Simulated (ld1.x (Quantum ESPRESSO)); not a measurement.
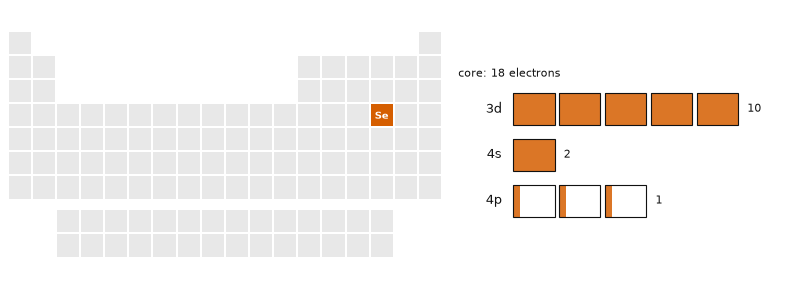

Left, the place of selenium in the periodic table; right, the valence shells of the reference configuration: a box for each of the 2l + 1 orbitals, shaded by the share of the shell that is filled, with the electron count at the right.

**Pseudopotential generation: Se (part 1 of 2)**

Selenium (Se, Z = 34), core [Ar], reference valence 3d10 4s2 4p1 (an ion of charge +3), valence charge 16. Computed at this level: TM potential, LDA (PZ), scalar-relativistic, made with ld1.x (Quantum ESPRESSO) 7.5.

## The input
```
 &input
   title='Se', zed=34., rel=1, dft='PZ', iswitch=3,
   config='[Ar] 3d10 4s2 4p1',
   nld=3, rlderiv=1.65, eminld=-9.0, emaxld=5.0, deld=0.04
 /
 &inputp
   pseudotype=2, tm=.true., lloc=2,
   nlcc=.false.,
   file_pseudopw='Se.UPF', file_wfcaegen='ae.wfc', file_wfcncgen='nc.wfc', file_beta='beta', file_chi='chi'
 /
3
4S  1  0   2.00   0.00  1.16  1.16  0.0
4P  2  1   1.00   0.00  1.50  1.50  0.0
3D  3  2  10.00   0.00  1.06  1.06  0.0
 &test
   configts(1)='3d10 4s2 4p1'
 /
```

## Input of the test run
```
 &input
   title='Se', zed=34., rel=1, dft='PZ', iswitch=2,
   config='[Ar] 3d10 4s2 4p1'
 /
 &test
   file_pseudo='Se.UPF', nconf=10,
   configts(1)='3d10 4s2 4p1',
   configts(2)='3d10 4s2 4p4',
   configts(3)='3d10 4s2 4p3',
   configts(4)='3d10 4s2 4p2',
   configts(5)='3d10 4s0 4p6',
   configts(6)='3d10 4s2 4p3.5',
   configts(7)='3d10 4s2 4p0',
   configts(8)='3d10 4s2 4p4.3',
   configts(9)='3d10 4s2 4p1', lsdts(9)=1,
   configts(10)='3d10 4s2 4p4', lsdts(10)=1
 /
```

Launched with:
```bash
ld1.x < Se.in > Se.out
```

## Output
```
     Program LD1 v.7.5
     --------------------------- All-electron run ----------------------------

     Se
     scalar relativistic calculation

     atomic number is 34.00
     dft =PZ   lsd =0 sic =0 latt =0  beta=0.20 tr2=1.0E-14
     Exchange-correlation= PZ
                           (   1   1   0   0   0   0   0)
     mesh =1211 r(mesh) =  99.34906 a.u. xmin = -7.00 dx = 0.01250
     1 Ry =  13.60569312 eV, c = 137.03599908

     n l     nl                  e(Ry)          e(Ha)          e(eV)
     1 0     1S 1( 2.00)      -920.2798      -460.1399    -12521.0440
     2 0     2S 1( 2.00)      -120.6503       -60.3252     -1641.5312
     2 1     2P 1( 6.00)      -106.5596       -53.2798     -1449.8173
     3 0     3S 1( 2.00)       -18.3145        -9.1572      -249.1810
     3 1     3P 1( 6.00)       -13.9059        -6.9529      -189.1991
     3 2     3D 1(10.00)        -6.5972        -3.2986       -89.7599
     4 0     4S 1( 2.00)        -3.6517        -1.8259       -49.6843
     4 1     4P 1( 1.00)        -2.7011        -1.3506       -36.7510

     final scf error:  4.9E-15 reached in  35 iterations

     Etot =   -4848.963964 Ry,   -2424.481982 Ha,  -65973.515664 eV

     Ekin =    4946.541778 Ry,    2473.270889 Ha,   67301.129457 eV
     Encl =  -11614.437264 Ry,   -5807.218632 Ha, -158022.469210 eV
     Eh   =    1986.015105 Ry,     993.007553 Ha,   27021.112057 eV
     Exc  =    -167.083584 Ry,     -83.541792 Ha,   -2273.287969 eV

     normalization and overlap integrals

     s(1S/1S) =  1.000000  <r> =   0.0441  <r2> =    0.0026  r(max) =   0.0287
     s(2S/2S) =  1.000000  <r> =   0.1962  <r2> =    0.0454  r(max) =   0.1651
     s(2P/2P) =  1.000000  <r> =   0.1713  <r2> =    0.0359  r(max) =   0.1318
     s(3S/3S) =  1.000000  <r> =   0.5749  <r2> =    0.3806  r(max) =   0.5021
     s(3P/3P) =  1.000000  <r> =   0.5897  <r2> =    0.4081  r(max) =   0.5021
     s(3D/3D) =  1.000000  <r> =   0.6267  <r2> =    0.4896  r(max) =   0.4487
     s(4S/4S) =  1.000000  <r> =   1.6356  <r2> =    3.0267  r(max) =   1.4350
     s(4P/4P) =  1.000000  <r> =   1.8739  <r2> =    3.9945  r(max) =   1.6260

     ------------------------ End of All-electron run ------------------------

     --------------------- Generating NC pseudopotential ---------------------

      Generating local pot.: lloc=2, matching radius rcloc =   1.0600

      Wfc   4S  rcut= 1.160  Using Troullier-Martins method

      Wfc   4P  rcut= 1.490  Using Troullier-Martins method

     ------------------- End of pseudopotential generation -------------------

     --------------------------- All-electron run ----------------------------

     Se
     scalar relativistic calculation

     atomic number is 34.00
     dft =PZ   lsd =0 sic =0 latt =0  beta=0.20 tr2=1.0E-14
     Exchange-correlation= PZ
                           (   1   1   0   0   0   0   0)
     mesh =1211 r(mesh) =  99.34906 a.u. xmin = -7.00 dx = 0.01250
     1 Ry =  13.60569312 eV, c = 137.03599908

     n l     nl                  e(Ry)          e(Ha)          e(eV)
     1 0     1S 1( 2.00)      -920.2798      -460.1399    -12521.0440
     2 0     2S 1( 2.00)      -120.6503       -60.3252     -1641.5312
     2 1     2P 1( 6.00)      -106.5596       -53.2798     -1449.8173
     3 0     3S 1( 2.00)       -18.3145        -9.1572      -249.1810
     3 1     3P 1( 6.00)       -13.9059        -6.9529      -189.1991
     3 2     3D 1(10.00)        -6.5972        -3.2986       -89.7599
     4 0     4S 1( 2.00)        -3.6517        -1.8259       -49.6843
     4 1     4P 1( 1.00)        -2.7011        -1.3506       -36.7510

     final scf error:  4.9E-15 reached in  35 iterations

     Etot =   -4848.963964 Ry,   -2424.481982 Ha,  -65973.515664 eV

     Ekin =    4946.541778 Ry,    2473.270889 Ha,   67301.129457 eV
     Encl =  -11614.437264 Ry,   -5807.218632 Ha, -158022.469210 eV
     Eh   =    1986.015105 Ry,     993.007553 Ha,   27021.112057 eV
     Exc  =    -167.083584 Ry,     -83.541792 Ha,   -2273.287969 eV

     normalization and overlap integrals

     s(1S/1S) =  1.000000  <r> =   0.0441  <r2> =    0.0026  r(max) =   0.0287
     s(2S/2S) =  1.000000  <r> =   0.1962  <r2> =    0.0454  r(max) =   0.1651
     s(2P/2P) =  1.000000  <r> =   0.1713  <r2> =    0.0359  r(max) =   0.1318
     s(3S/3S) =  1.000000  <r> =   0.5749  <r2> =    0.3806  r(max) =   0.5021
     s(3P/3P) =  1.000000  <r> =   0.5897  <r2> =    0.4081  r(max) =   0.5021
     s(3D/3D) =  1.000000  <r> =   0.6267  <r2> =    0.4896  r(max) =   0.4487
     s(4S/4S) =  1.000000  <r> =   1.6356  <r2> =    3.0267  r(max) =   1.4350
     s(4P/4P) =  1.000000  <r> =   1.8739  <r2> =    3.9945  r(max) =   1.6260

     ------------------------ End of All-electron run ------------------------

     Computing logarithmic derivative in   1.65683
     Computing logarithmic derivative in   1.65683
     Computing the partial wave expansion
     R is outside the sphere for l=    0 j= 0.00
     R is outside the sphere for l=    1 j= 0.00
       no projector for channel:   2

     ---------------------- Testing the pseudopotential ----------------------

     Se
     scalar relativistic calculation

     atomic number is 34.00   valence charge is 16.00
     dft =PZ   lsd =0 sic =0 latt =0  beta=0.20 tr2=1.0E-14
     mesh =1211 r(mesh) =  99.34906 xmin = -7.00 dx = 0.01250

     n l     nl             e AE (Ry)        e PS (Ry)    De AE-PS (Ry)
     3 2     3D   1(10.00)       -6.59723       -6.59726        0.00003
     1 0     4S   1( 2.00)       -3.65173       -3.65172       -0.00001
     2 1     4P   1( 1.00)       -2.70115       -2.70114       -0.00000

     eps = 2.9E-15  iter = 19

     Etot =   -4848.963964 Ry,   -2424.481982 Ha,  -65973.515664 eV
     Etotps =  -251.214906 Ry,    -125.607453 Ha,   -3417.952914 eV

     Ekin =     301.236065 Ry,     150.618033 Ha,    4098.525462 eV
     Encl =    -716.485720 Ry,    -358.242860 Ha,   -9748.284831 eV
     Ehrt =     183.209304 Ry,      91.604652 Ha,    2492.689569 eV
     Ecxc =     -25.148447 Ry,     -12.574223 Ha,    -342.162050 eV
     Epseu=       5.973892 Ry,       2.986946 Ha,      81.278935 eV

     ---------------------- End of pseudopotential test ----------------------
```

## Output of the test run (extracts)
```
     ---------------------- Testing the pseudopotential ----------------------

     Se
     scalar relativistic calculation

     atomic number is 34.00   valence charge is 16.00
     dft =PZ   lsd =0 sic =0 latt =0  beta=0.20 tr2=1.0E-14
     mesh =1211 r(mesh) =  99.34906 xmin = -7.00 dx = 0.01250

     n l     nl             e AE (Ry)        e PS (Ry)    De AE-PS (Ry)
     3 2     3D   1(10.00)       -6.59723       -6.59726        0.00003
     1 0     4S   1( 2.00)       -3.65173       -3.65172       -0.00001
     2 1     4P   1( 1.00)       -2.70115       -2.70114       -0.00000

     eps = 2.8E-15  iter = 19

     Etot =   -4848.963964 Ry,   -2424.481982 Ha,  -65973.515664 eV
     Etotps =  -251.214906 Ry,    -125.607453 Ha,   -3417.952914 eV

     Ekin =     301.236065 Ry,     150.618033 Ha,    4098.525462 eV
     Encl =    -716.485720 Ry,    -358.242860 Ha,   -9748.284831 eV
     Ehrt =     183.209304 Ry,      91.604652 Ha,    2492.689569 eV
     Ecxc =     -25.148447 Ry,     -12.574223 Ha,    -342.162050 eV
     Epseu=       5.973892 Ry,       2.986946 Ha,      81.278935 eV

     ---------------------- End of pseudopotential test ----------------------

     ---------------------- Testing the pseudopotential ----------------------

     Se
     scalar relativistic calculation

     atomic number is 34.00   valence charge is 16.00
     dft =PZ   lsd =0 sic =0 latt =0  beta=0.20 tr2=1.0E-14
     mesh =1211 r(mesh) =  99.34906 xmin = -7.00 dx = 0.01250

     n l     nl             e AE (Ry)        e PS (Ry)    De AE-PS (Ry)
     3 2     3D   1(10.00)       -3.92386       -3.95419        0.03033  !
     1 0     4S   1( 2.00)       -1.28516       -1.28783        0.00267
     2 1     4P   1( 4.00)       -0.48956       -0.49070        0.00115

     eps = 9.4E-16  iter = 28

     Etot =   -4853.574020 Ry,   -2426.787010 Ha,  -66036.238661 eV
     Etotps =  -255.829345 Ry,    -127.914672 Ha,   -3480.735556 eV
     dEtot_ae =      -4.610055 Ry
     dEtot_ps =      -4.614439 Ry,   Delta E=       0.004384 Ry

     Ekin =     302.719600 Ry,     151.359800 Ha,    4118.709986 eV
     Encl =    -758.144148 Ry,    -379.072074 Ha,  -10315.076621 eV
     Ehrt =     220.320608 Ry,     110.160304 Ha,    2997.614585 eV
     Ecxc =     -27.112830 Ry,     -13.556415 Ha,    -368.888849 eV
     Epseu=       6.387425 Ry,       3.193712 Ha,      86.905343 eV

     ---------------------- End of pseudopotential test ----------------------

     ---------------------- Testing the pseudopotential ----------------------

     Se
     scalar relativistic calculation

     atomic number is 34.00   valence charge is 16.00
     dft =PZ   lsd =0 sic =0 latt =0  beta=0.20 tr2=1.0E-14
     mesh =1211 r(mesh) =  99.34906 xmin = -7.00 dx = 0.01250

     n l     nl             e AE (Ry)        e PS (Ry)    De AE-PS (Ry)
     3 2     3D   1(10.00)       -4.69541       -4.72053        0.02512  !
     1 0     4S   1( 2.00)       -1.99043       -1.99320        0.00277
     2 1     4P   1( 3.00)       -1.14576       -1.14733        0.00157

     eps = 2.2E-15  iter = 23

     Etot =   -4852.764894 Ry,   -2426.382447 Ha,  -66025.229941 eV
     Etotps =  -255.018690 Ry,    -127.509345 Ha,   -3469.706043 eV
     dEtot_ae =      -3.800929 Ry
     dEtot_ps =      -3.803785 Ry,   Delta E=       0.002856 Ry

     Ekin =     302.361128 Ry,     151.180564 Ha,    4113.832718 eV
     Encl =    -746.003846 Ry,    -373.001923 Ha,  -10149.899391 eV
     Ehrt =     208.778912 Ry,     104.389456 Ha,    2840.581804 eV
     Ecxc =     -26.529740 Ry,     -13.264870 Ha,    -360.955503 eV
     Epseu=       6.374856 Ry,       3.187428 Ha,      86.734329 eV

     ---------------------- End of pseudopotential test ----------------------

     ---------------------- Testing the pseudopotential ----------------------

     Se
     scalar relativistic calculation

     atomic number is 34.00   valence charge is 16.00
     dft =PZ   lsd =0 sic =0 latt =0  beta=0.20 tr2=1.0E-14
     mesh =1211 r(mesh) =  99.34906 xmin = -7.00 dx = 0.01250

     n l     nl             e AE (Ry)        e PS (Ry)    De AE-PS (Ry)
     3 2     3D   1(10.00)       -5.59388       -5.60909        0.01521  !
     1 0     4S   1( 2.00)       -2.78636       -2.78831        0.00195
     2 1     4P   1( 2.00)       -1.88946       -1.89075        0.00129

     eps = 4.0E-15  iter = 19

     Etot =   -4851.253885 Ry,   -2425.626942 Ha,  -66004.671617 eV
     Etotps =  -253.505932 Ry,    -126.752966 Ha,   -3449.123918 eV
     dEtot_ae =      -2.289920 Ry
     dEtot_ps =      -2.291027 Ry,   Delta E=       0.001106 Ry

     Ekin =     301.856720 Ry,     150.928360 Ha,    4106.969896 eV
     Encl =    -731.993654 Ry,    -365.996827 Ha,   -9959.281022 eV
     Ehrt =     196.247097 Ry,      98.123549 Ha,    2670.077781 eV
     Ecxc =     -25.863086 Ry,     -12.931543 Ha,    -351.885214 eV
     Epseu=       6.246991 Ry,       3.123495 Ha,      84.994641 eV

     ---------------------- End of pseudopotential test ----------------------

     ---------------------- Testing the pseudopotential ----------------------

     Se
     scalar relativistic calculation

     atomic number is 34.00   valence charge is 16.00
     dft =PZ   lsd =0 sic =0 latt =0  beta=0.20 tr2=1.0E-14
     mesh =1211 r(mesh) =  99.34906 xmin = -7.00 dx = 0.01250

     n l     nl             e AE (Ry)        e PS (Ry)    De AE-PS (Ry)
     3 2     3D   1(10.00)       -4.14910       -4.19621        0.04711  !
     1 0     4S   1( 0.00)       -1.40355       -1.40597        0.00242
     2 1     4P   1( 6.00)       -0.57600       -0.57679        0.00079

     eps = 6.3E-15  iter = 26

     Etot =   -4851.950121 Ry,   -2425.975061 Ha,  -66014.144401 eV
     Etotps =  -254.202294 Ry,    -127.101147 Ha,   -3458.598404 eV
     dEtot_ae =      -2.986157 Ry
     dEtot_ps =      -2.987388 Ry,   Delta E=       0.001231 Ry

     Ekin =     304.904020 Ry,     152.452010 Ha,    4148.430534 eV
     Encl =    -753.657105 Ry,    -376.828553 Ha,  -10254.027293 eV
     Ehrt =     217.283162 Ry,     108.641581 Ha,    2956.288023 eV
     Ecxc =     -26.899299 Ry,     -13.449650 Ha,    -365.983608 eV
     Epseu=       4.166928 Ry,       2.083464 Ha,      56.693941 eV

     ---------------------- End of pseudopotential test ----------------------

     ---------------------- Testing the pseudopotential ----------------------

     Se
     scalar relativistic calculation

     atomic number is 34.00   valence charge is 16.00
     dft =PZ   lsd =0 sic =0 latt =0  beta=0.20 tr2=1.0E-14
     mesh =1211 r(mesh) =  99.34906 xmin = -7.00 dx = 0.01250

     n l     nl             e AE (Ry)        e PS (Ry)    De AE-PS (Ry)
     3 2     3D   1(10.00)       -4.29180       -4.32008        0.02828  !
     1 0     4S   1( 2.00)       -1.62460       -1.62742        0.00282
     2 1     4P   1( 3.50)       -0.80506       -0.80649        0.00143

     eps = 4.7E-15  iter = 25

     Etot =   -4853.251556 Ry,   -2426.625778 Ha,  -66031.851320 eV
     Etotps =  -255.506190 Ry,    -127.753095 Ha,   -3476.338814 eV
     dEtot_ae =      -4.287592 Ry
     dEtot_ps =      -4.291285 Ry,   Delta E=       0.003693 Ry

     Ekin =     302.560898 Ry,     151.280449 Ha,    4116.550727 eV
     Encl =    -752.340356 Ry,    -376.170178 Ha,  -10236.112006 eV
     Ehrt =     214.714720 Ry,     107.357360 Ha,    2921.342591 eV
     Ecxc =     -26.834493 Ry,     -13.417247 Ha,    -365.101882 eV
     Epseu=       6.393041 Ry,       3.196521 Ha,      86.981756 eV

     ---------------------- End of pseudopotential test ----------------------
```

(Continued in part 2.) Outcome of the run: generated, with a ghost state.

Timing: the calculation behind this took 1.4 s (wall time) on one thread (processor not recorded).
